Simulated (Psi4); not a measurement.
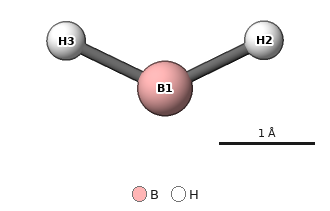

The structure (ball-and-stick view, seen on its broad side; atoms are numbered from 1 in the order of the input). Bond lengths as drawn: B–H 1.16 Å.

**Run report: BH$_{2}$, polarizability calculation**

BH$_{2}$, multiplicity 2, SMILES [BH2], computed with HF/cc-pVQZ-DK, UHF, sfX2C (Psi4 1.11).

The geometry comes from this level: GFN2-xTB.

Input file (input.inp):
```
memory 1.6 GB

molecule {
  0 2
  B      0.49669561    -0.31412917     0.24309437
  H      0.52916111     1.86198495     0.49318072
  H     -1.02585672    -1.54785577    -0.73629399
  units bohr
  symmetry c1
}

set {
  basis        cc-pVQZ-DK
  reference    uhf
  puream       true
  scf_type     pk
  maxiter      150
  relativistic x2c
}

properties('hf', properties=['dipole_polarizabilities'])
```

Hardware: 1 thread of AMD EPYC (Zen 5), 16 GiB of memory available, shared host.

Command:
```bash
psi4 -i input.inp -o input.out -n 1
```

What the program printed:
```
Psi4 1.11 release

   => Loading Basis Set <=

    Name: CC-PVQZ-DK
    Role: ORBITAL
    Keyword: BASIS

         ---------------------------------------------------------
                                   SCF
                              UHF Reference
                        1 Threads,   1525 MiB Core
         ---------------------------------------------------------

  ==> Geometry <==

    Molecular point group: c1
    Full point group: Cs

    Geometry (in Bohr), charge = 0, multiplicity = 2:

       Center              X                  Y                   Z               Mass
    ------------   -----------------  -----------------  -----------------  -----------------
         B            0.128186787413    -0.073234267382     0.000000000000    11.009305360000
         H            0.278221977709     2.112299831204    -0.000000000000     1.007825032230
         H           -1.678512147748    -1.312301432036    -0.000000000000     1.007825032230

  Running in c1 symmetry.

  Rotational constants: A =     38.82524  B =      7.67930  C =      6.41122 [cm^-1]
  Rotational constants: A = 1163951.36938  B = 230219.57537  C = 192203.39587 [MHz]
  Nuclear repulsion =    4.818243852462335

  Charge       = 0
  Multiplicity = 2
  Electrons    = 7
  Nalpha       = 4
  Nbeta        = 3

  ==> Algorithm <==

  SCF Algorithm Type is PK.
  DIIS enabled.
  MOM disabled.
  Fractional occupation disabled.
  Guess Type is SAD.
  Energy threshold   = 1.00e-06
  Density threshold  = 1.00e-06
  Integral threshold = 1.00e-12

  ==> Primary Basis <==

  Basis Set: CC-PVQZ-DK
    Blend: CC-PVQZ-DK
    Number of shells: 35
    Number of basis functions: 115
    Number of Cartesian functions: 140
    Spherical Harmonics?: true
    Max angular momentum: 4

   => Loading Basis Set <=

    Name: (CC-PVQZ-DK AUX)
    Role: DECON
    Keyword: BASIS_RELATIVISTIC

  ==> Integral Setup <==

  Using in-core PK algorithm.
   Calculation information:
      Number of atoms:                   3
      Number of AO shells:              35
      Number of primitives:             57
      Number of atomic orbitals:       140
      Number of basis functions:       115

      Integral cutoff                 1.00e-12
      Number of threads:                 1

  Performing in-core PK
  Using 44495570 doubles for integral storage.
  We computed 198689 shell quartets total.
  Whereas there are 198765 unique shell quartets.

  ==> DiskJK: Disk-Based J/K Matrices <==

    J tasked:                  Yes
    K tasked:                  Yes
    wK tasked:                  No
    Memory [MiB]:             1144
    Schwarz Cutoff:          1E-12

 OEINTS: Using relativistic (X2C) overlap, kinetic, and potential integrals.
         ------------------------------------------------------------
         Spin-Free X2C Integrals at the One-Electron Level (SFX2C-1e)
         ------------------------------------------------------------

  ==> X2C Options <==

    Computational Basis: CC-PVQZ-DK
    X2C Basis: (CC-PVQZ-DK AUX)
    The X2C Hamiltonian will be computed in the X2C Basis

    Comparing only 115 out of 132 elements of H_Dirac

    The 1-norm of |H_X2C - H_Dirac| is: 13.073952638956

    WARNING: The X2C and Dirac Hamiltonians have substatially different eigenvalues!
             This is probably caused by the recontraction of the basis set.

  Minimum eigenvalue in the overlap matrix is 3.2450555230E-04.
  Reciprocal condition number of the overlap matrix is 5.5338903379E-05.
    Using symmetric orthogonalization.

  ==> Pre-Iterations <==

  SCF Guess: Superposition of Atomic Densities via on-the-fly atomic UHF (no occupation information).

   -------------------------
    Irrep   Nso     Nmo
   -------------------------
     A        115     115
   -------------------------
    Total     115     115
   -------------------------

  ==> Iterations <==

                        Total Energy        Delta E     RMS |[F,P]|

   @UHF iter SAD:   -25.06302445749532   -2.50630e+01   0.00000e+00
   @UHF iter   1:   -25.75782106727101   -6.94797e-01   8.47518e-04 ADIIS/DIIS
   @UHF iter   2:   -25.76676724796192   -8.94618e-03   2.56937e-04 ADIIS/DIIS
   @UHF iter   3:   -25.76803002912959   -1.26278e-03   6.50252e-05 DIIS
   @UHF iter   4:   -25.76814136253646   -1.11333e-04   2.00481e-05 DIIS
   @UHF iter   5:   -25.76815333655731   -1.19740e-05   6.05814e-06 DIIS
   @UHF iter   6:   -25.76815438023295   -1.04368e-06   1.85958e-06 DIIS
   @UHF iter   7:   -25.76815447593921   -9.57063e-08   4.37598e-07 DIIS
  Energy and wave function converged.

  ==> Post-Iterations <==

   @Spin Contamination Metric:   3.739191780E-03
   @S^2 Expected:                7.500000000E-01
   @S^2 Observed:                7.537391918E-01
   @S   Expected:                5.000000000E-01
   @S   Observed:                5.000000000E-01

    Orbital Energies [Eh]
    ---------------------

    Alpha Occupied:

       1A     -7.637893     2A     -0.706328     3A     -0.531976
       4A     -0.348196

    Alpha Virtual:

       5A      0.043576     6A      0.161954     7A      0.181819
       8A      0.187536     9A      0.235537    10A      0.242240
      11A      0.266308    12A      0.380000    13A      0.385501
      14A      0.392053    15A      0.449542    16A      0.450766
      17A      0.609485    18A      0.686709    19A      0.765123
      20A      0.813801    21A      0.833797    22A      0.850660
      23A      0.869777    24A      1.006631    25A      1.026444
      26A      1.084366    27A      1.218597    28A      1.229021
      29A      1.237766    30A      1.271923    31A      1.309184
      32A      1.320789    33A      1.360530    34A      1.362973
      35A      1.434197    36A      1.478876    37A      1.507870
      38A      1.604744    39A      1.750838    40A      1.817670
      41A      1.921999    42A      2.153488    43A      2.370425
      44A      2.462209    45A      2.548438    46A      2.591569
      47A      2.645214    48A      2.662519    49A      2.701211
      50A      2.728345    51A      2.817325    52A      2.824126
      53A      2.921935    54A      3.172150    55A      3.278440
      56A      3.322649    57A      3.348215    58A      3.441898
      59A      3.466284    60A      3.501592    61A      3.749798
      62A      3.777040    63A      3.803830    64A      3.859326
      65A      3.897152    66A      3.901833    67A      3.921948
      68A      3.949544    69A      3.977468    70A      3.984691
      71A      4.073871    72A      4.096286    73A      4.109954
      74A      4.285926    75A      4.567978    76A      4.662888
      77A      4.868586    78A      4.948857    79A      5.052095
      80A      5.204078    81A      5.335109    82A      5.830533
      83A      6.266222    84A      6.276490    85A      6.390549
      86A      6.408323    87A      6.907889    88A      7.142090
      89A      7.207976    90A      7.316477    91A      7.469401
      92A      7.523183    93A      7.543331    94A      7.563616
      95A      7.739188    96A      7.746486    97A      8.054101
      98A      8.163437    99A      8.373031   100A      8.429065
     101A      8.513909   102A      8.550006   103A      8.876310
     104A      8.902238   105A      9.059826   106A      9.144934
     107A      9.177478   108A      9.235966   109A      9.253119
     110A      9.476757   111A      9.759824   112A      9.949784
     113A      9.956772   114A     11.495730   115A     17.819492

    Beta Occupied:

       1A     -7.619701     2A     -0.655603     3A     -0.519298

    Beta Virtual:

       4A      0.063477     5A      0.080776     6A      0.166981
       7A      0.190863     8A      0.205651     9A      0.248013
      10A      0.282130    11A      0.315647    12A      0.384175
      13A      0.422019    14A      0.423655    15A      0.457189
      16A      0.482067    17A      0.619585    18A      0.699763
      19A      0.776669    20A      0.819945    21A      0.852911
      22A      0.862672    23A      0.873186    24A      1.019964
      25A      1.037561    26A      1.137441    27A      1.243724
      28A      1.260143    29A      1.264876    30A      1.294274
      31A      1.340457    32A      1.349770    33A      1.371388
      34A      1.406269    35A      1.462908    36A      1.493001
      37A      1.511906    38A      1.626127    39A      1.756442
      40A      1.828279    41A      1.936498    42A      2.163206
      43A      2.376642    44A      2.468645    45A      2.551764
      46A      2.599074    47A      2.647441    48A      2.666630
      49A      2.703261    50A      2.732896    51A      2.821658
      52A      2.835455    53A      2.926290    54A      3.177068
      55A      3.291600    56A      3.334842    57A      3.362360
      58A      3.464832    59A      3.476691    60A      3.521511
      61A      3.760577    62A      3.799388    63A      3.828235
      64A      3.875798    65A      3.909354    66A      3.919506
      67A      3.951539    68A      3.971967    69A      4.009439
      70A      4.014037    71A      4.090217    72A      4.106283
      73A      4.135958    74A      4.296048    75A      4.589983
      76A      4.676949    77A      4.875767    78A      4.960859
      79A      5.070755    80A      5.207507    81A      5.351970
      82A      5.835495    83A      6.268441    84A      6.278540
      85A      6.392592    86A      6.410604    87A      6.911529
      88A      7.143417    89A      7.210333    90A      7.320790
      91A      7.470488    92A      7.526915    93A      7.546261
      94A      7.564896    95A      7.742021    96A      7.749649
      97A      8.055172    98A      8.164902    99A      8.373875
     100A      8.430240   101A      8.514630   102A      8.550946
     103A      8.877472   104A      8.902788   105A      9.061430
     106A      9.145983   107A      9.179388   108A      9.237885
     109A      9.255970   110A      9.480303   111A      9.763358
     112A      9.951602   113A      9.960319   114A     11.499014
     115A     17.828643

    Final Occupation by Irrep:
              A
    DOCC [     3 ]
    SOCC [     1 ]
    NA   [     4 ]
    NB   [     3 ]

  @UHF Final Energy:   -25.76815447593921

   => Energetics <=

    Nuclear Repulsion Energy =              4.8182438524623352
    One-Electron Energy =                 -43.1537892116608077
    Two-Electron Energy =                  12.5673908832592645
    Total Energy =                        -25.7681544759392054

  UHF NO Occupations:
  HONO-2 :    2  A 1.9996267
  HONO-1 :    3  A 1.9985036
  HONO-0 :    4  A 1.0000000
  LUNO+0 :    5  A 0.0014964
  LUNO+1 :    6  A 0.0003733
  LUNO+2 :    7  A 0.0000011
  LUNO+3 :    8  A 0.0000000

Computation Completed

Properties will be evaluated at   0.000000,   0.000000,   0.000000 [a0]

Properties computed using the HF density matrix

 Multipole Moments:

 ------------------------------------------------------------------------------------
     Multipole            Electronic (a.u.)      Nuclear  (a.u.)        Total (a.u.)
 ------------------------------------------------------------------------------------

 L = 1.  Multiply by 2.5417464519 to convert [e a0] to [Debye]
 Dipole X            :          0.5956290           -0.7593562           -0.1637272
 Dipole Y            :         -0.3402560            0.4338271            0.0935711
 Dipole Z            :          0.0000000           -0.0000000            0.0000000
 Magnitude           :                                                    0.1885793

 ------------------------------------------------------------------------------------

         ---------------------------------------------------------
                       CPSCF Linear Response Solver
         ---------------------------------------------------------

   ==> Requested Responses <==

    Dipole polarizabilities

   ==> Coupled-Perturbed UHF Solver <==

    Maxiter             =         100
    Convergence         =   1.000E-06
    Number of equations =           6
   -----------------------------------------------------
     Iter   Residual RMS      Max RMS  Remain  Time [s]
   -----------------------------------------------------
    Guess      1.815e+00    1.909e+00       3         1
        1      4.979e-01    5.569e-01       3         2
        2      1.963e-01    2.836e-01       3         3
        3      1.187e-01    2.769e-01       3         4
        4      2.529e-02    5.760e-02       3         5
        5      5.037e-03    8.150e-03       3         6
        6      2.117e-03    4.492e-03       3         7
        7      4.863e-04    1.017e-03       3         8
        8      1.030e-04    1.717e-04       3         9
        9      1.608e-05    1.992e-05       3        10
       10      3.364e-06    4.030e-06       3        11
       11      6.105e-07    7.329e-07       0        12
   -----------------------------------------------------

    Solver has converged.

   ==> Response Properties <==

    => Dipole polarizabilities <=

              X          Y          Z
    ----- ---------- ---------- ----------
      X     17.23963    0.48775    0.00000
      Y      0.48775   17.81398   -0.00000
      Z      0.00000   -0.00000   17.16298

	total time  =         14 seconds =       0.23 minutes

    Psi4 run time: 0:00:14.25
```

Results in brief:

```tsv
quantity	value
outcome	converged
total energy	−25.768154 hartree
basis functions	115
⟨S²⟩	0.754
dipole moment	0.48 D
wall time	15 s
peak memory	0.58 GiB
```
